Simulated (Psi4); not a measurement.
**C3H4N2 (imidazole) at CAM-B3LYP/def2-SVP**

Aim: the vertical singlet–triplet gap of C3H4N2 (imidazole) at CAM-B3LYP/def2-SVP, from 2 runs. Input form: a QCSchema input.

The results are computed with Psi4 1.11.

2 further runs of the same task are left out: 2 set aside as unsound or not needed. Runs told in other sessions of the task aren't counted.

## Step 1: The molecule

C3H4N2 has 9 atoms, charge 0, and is taken as a singlet. SMILES: `c1c[nH]cn1`. The coordinates come from a PBE0-D4/def2-TZVP relaxation.

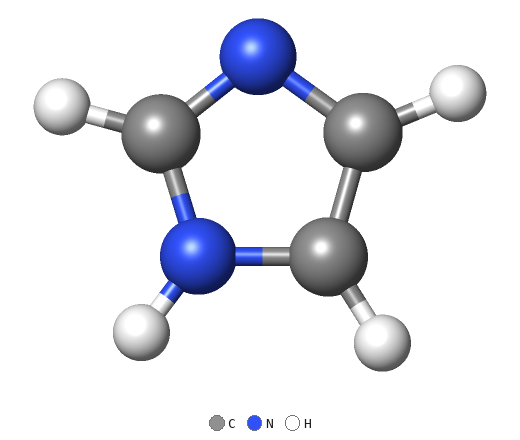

The structure, seen from a chosen angle (carbon grey, nitrogen blue, hydrogen white).

## Step 2: Energy and gradient at CAM-B3LYP/def2-SVP

c3h4n2.json

```json
{
 "schema_name": "qcschema_input",
 "schema_version": 1,
 "molecule": {
  "schema_name": "qcschema_molecule",
  "schema_version": 2,
  "symbols": ["C", "C", "N", "C", "N", "H", "H", "H", "H"],
  "geometry": [0.00266451, 2.15251144, -0.8811226, 1.33864419, -0.00844708, -1.33066955, 0.38427581, -1.74656047, 0.3298328, -1.45123407, -0.58171439, 1.68376487, -1.72936397, 1.77424496, 0.99945725, 0.19449061, 3.95774791, -1.80907261, 2.83334197, -0.45570745, -2.6378498, 0.94344577, -3.55149459, 0.5091867, -2.51622703, -1.54058033, 3.13645404],
  "molecular_charge": 0,
  "molecular_multiplicity": 1,
  "fix_symmetry": "c1",
  "fix_com": true,
  "fix_orientation": true
 },
 "driver": "gradient",
 "model": {
  "method": "cam-b3lyp",
  "basis": "def2-SVP"
 },
 "keywords": {
  "puream": true,
  "e_convergence": 1e-09,
  "d_convergence": 1e-08,
  "scf_type": "pk",
  "dft_radial_points": 99,
  "dft_spherical_points": 590,
  "scf_properties": ["LOWDIN_CHARGES", "QUADRUPOLE", "DIPOLE"]
 }
}
```

Command:

```bash
$ psi4 --qcschema c3h4n2.json -n 1 --memory 2200MB
```

stdout:

```text
[...]
  Running in c1 symmetry.
[...]
  Nuclear repulsion =  164.120452259166228
[...]
  Multiplicity = 1
[...]
  Nalpha       = 18
  Nbeta        = 18
[...]
    Number of basis functions: 90
[...]
   @RKS iter   1:  -225.75108383466630    1.83481e-02   6.56719e-03 DIIS/ADIIS
[...]
   @RKS iter  13:  -225.93933544497710   -1.87583e-12   3.47782e-09 DIIS
[...]
    Orbital Energies [Eh]
    ---------------------
    Doubly Occupied:
       1A    -14.458503     2A    -14.369942     3A    -10.307830
       4A    -10.284586     5A    -10.263998     6A     -1.095267
       7A     -0.942188     8A     -0.816688     9A     -0.686557
      10A     -0.661342    11A     -0.633663    12A     -0.509047
      13A     -0.508958    14A     -0.504308    15A     -0.471395
      16A     -0.344916    17A     -0.327759    18A     -0.289661
[...]
  @RKS Final Energy:  -225.93933544497710
   => Energetics <=
    Nuclear Repulsion Energy =            164.1204522591662283
    One-Electron Energy =                -629.5047298687881039
    Two-Electron Energy =                 262.3714390465859765
    DFT Exchange-Correlation Energy =     -22.9264968819411372
    Empirical Dispersion Energy =           0.0000000000000000
    VV10 Nonlocal Energy =                  0.0000000000000000
    Total Energy =                       -225.9393354449770754
[...]
 Multipole Moments:
 ------------------------------------------------------------------------------------
     Multipole            Electronic (a.u.)      Nuclear  (a.u.)        Total (a.u.)
 ------------------------------------------------------------------------------------
 L = 1.  Multiply by 2.5417464519 to convert [e a0] to [Debye]
 Dipole X            :          9.3398669           -8.6201180            0.7197489
 Dipole Y            :         -9.2775521            7.9778568           -1.2996954
 Dipole Z            :         -5.5224966            5.3355850           -0.1869116
 Magnitude           :                                                    1.4973919
 L = 2.  Multiply by 1.3450342976 to convert [e a0^2] to [Debye ang]
 Quadrupole XX       :        -83.2839867           60.6440493          -22.6399374
 Quadrupole XY       :         22.0671194          -21.1401677            0.9269518
[...]
  -Total Gradient:
     Atom            X                  Y                   Z
    ------   -----------------  -----------------  -----------------
       1        0.003037292933     0.000050689530    -0.003048595824
       2        0.000869950040     0.000860212429    -0.001216392771
       3       -0.000463559681    -0.000160815263     0.000527449810
       4       -0.000158073677    -0.005544783751     0.002420692757
       5        0.000741555645    -0.000113963726    -0.000691391667
       6       -0.000881553454    -0.006392142608     0.003486969967
       7       -0.005064820638     0.001190776331     0.004560857773
       8       -0.001899707022     0.006473326076    -0.000748296548
       9        0.003822939112     0.003636284168    -0.005295133392
[...]
```

Run time: 31 s. Hardware: 1 thread of AMD EPYC 7R43 (Zen 3), shared host; peak memory 0.99 GiB.

## Step 3: The triplet: a single-point energy at UCAM-B3LYP/def2-SVP

job.json

```json
{
 "schema_name": "qcschema_input",
 "schema_version": 1,
 "molecule": {
  "schema_name": "qcschema_molecule",
  "schema_version": 2,
  "symbols": ["C", "C", "N", "C", "N", "H", "H", "H", "H"],
  "geometry": [0.00266451, 2.15251144, -0.8811226, 1.33864419, -0.00844708, -1.33066955, 0.38427581, -1.74656047, 0.3298328, -1.45123407, -0.58171439, 1.68376487, -1.72936397, 1.77424496, 0.99945725, 0.19449061, 3.95774791, -1.80907261, 2.83334197, -0.45570745, -2.6378498, 0.94344577, -3.55149459, 0.5091867, -2.51622703, -1.54058033, 3.13645404],
  "molecular_charge": 0,
  "molecular_multiplicity": 3,
  "fix_symmetry": "c1",
  "fix_com": true,
  "fix_orientation": true
 },
 "driver": "energy",
 "model": {
  "method": "cam-b3lyp",
  "basis": "def2-SVP"
 },
 "keywords": {
  "reference": "uks",
  "puream": true,
  "e_convergence": 1e-09,
  "d_convergence": 1e-08,
  "scf_type": "pk",
  "dft_radial_points": 99,
  "dft_spherical_points": 590,
  "maxiter": 100,
  "scf_properties": ["DIPOLE", "MULLIKEN_CHARGES", "LOWDIN_CHARGES"]
 }
}
```

Command:

```bash
$ psi4 --qcschema job.json -n 1 --memory 2200MB
```

stdout (excerpt; [...] marks lines left out):

```text
[...]
  Running in c1 symmetry.
[...]
  Nuclear repulsion =  164.120452259166228
[...]
  Multiplicity = 3
[...]
  Nalpha       = 19
  Nbeta        = 17
[...]
    Number of basis functions: 90
[...]
   @UKS iter   1:  -225.56562914734891    2.03803e-01   6.79181e-03 ADIIS/DIIS
[...]
   @UKS iter  20:  -225.76599619676148   -9.00968e-12   4.12191e-09 DIIS
[...]
   @S^2 Observed:                2.036373949E+00
[...]
  @UKS Final Energy:  -225.76599619676148
   => Energetics <=
    Nuclear Repulsion Energy =            164.1204522591662283
    One-Electron Energy =                -629.3270695323345763
    Two-Electron Energy =                 262.4148845752372949
    DFT Exchange-Correlation Energy =     -22.9742634988303962
    Empirical Dispersion Energy =           0.0000000000000000
    VV10 Nonlocal Energy =                  0.0000000000000000
    Total Energy =                       -225.7659961967614777
  UHF NO Occupations:
  HONO-2 :   17  A 1.9846728
  HONO-1 :   18  A 1.0000000
[...]
 Multipole Moments:
 ------------------------------------------------------------------------------------
     Multipole            Electronic (a.u.)      Nuclear  (a.u.)        Total (a.u.)
 ------------------------------------------------------------------------------------
 L = 1.  Multiply by 2.5417464519 to convert [e a0] to [Debye]
 Dipole X            :          9.2536514           -8.6201180            0.6335334
 Dipole Y            :         -8.9386780            7.9778568           -0.9608212
 Dipole Z            :         -5.5748741            5.3355850           -0.2392891
 Magnitude           :                                                    1.1755004
[...]
  Mulliken Charges: (a.u.)
   Center  Symbol    Alpha    Beta     Spin     Total
       1     C     3.27541  2.68933  0.58608  0.03525
       2     C     3.43488  2.55306  0.88182  0.01205
       3     N     3.66969  3.46944  0.20025 -0.13913
       4     C     3.29088  2.62261  0.66827  0.08651
       5     N     3.46402  3.67908 -0.21505 -0.14310
       6     H     0.47778  0.50873 -0.03095  0.01349
       7     H     0.47582  0.51940 -0.04358  0.00478
       8     H     0.43550  0.44784 -0.01235  0.11666
       9     H     0.47601  0.51051 -0.03449  0.01348
   Total alpha = 19.00000, Total beta = 17.00000, Total charge =  0.00000
[...]
```

The result, in JSON:

```text
{
 "driver": "energy",
 "model": {
  "method": "cam-b3lyp",
  "basis": "def2-SVP"
 },
 "success": true,
 "return_result": -225.76599619676148,
 "properties": {
  "calcinfo_nbasis": 90,
  "calcinfo_nmo": 90,
  "calcinfo_nalpha": 19,
  "calcinfo_nbeta": 17,
  "calcinfo_natom": 9,
  "nuclear_repulsion_energy": 164.12045225916623,
  "return_energy": -225.76599619676148,
  "scf_one_electron_energy": -629.3270695323346,
  "scf_two_electron_energy": 262.4148845752373,
  "scf_xc_energy": -22.974263498830396,
  "scf_dipole_moment": [0.6335334226699771, -0.9608211777400895, -0.23928912072946495],
  "scf_total_energy": -225.76599619676148,
  "scf_iterations": 20
 }
}
```

Run time: 53 s. Hardware: 1 thread of AMD EPYC 7R43 (Zen 3), shared host; peak memory 0.98 GiB.

## Step 4: Summary of results

Level: CAM-B3LYP/def2-SVP.

```
                                        quantity          value
                           singlet: total energy  -225.93934 Eh
                          singlet: dipole moment         3.81 D
                            singlet: HOMO energy       -7.88 eV
                            singlet: LUMO energy        2.17 eV
                          singlet: HOMO–LUMO gap       10.05 eV
               singlet: largest force on an atom     0.384 eV/Å
                           triplet: total energy  -225.76600 Eh
                          triplet: dipole moment         2.99 D
     triplet: HOMO energy (highest over α and β)       -3.13 eV
      triplet: LUMO energy (lowest over α and β)       -2.47 eV
                                   triplet: ⟨S²⟩          2.036
vertical energy of the triplet above the singlet       4.717 eV
```

In words: At this shape the triplet lies 4.72 eV (455 kJ/mol) above the singlet. The largest force (singlet) is 0.38 eV/Å: the shape isn't a stationary point for this species at this level. Mulliken charges (triplet) run from -0.14 on N5 to +0.12 on H8.
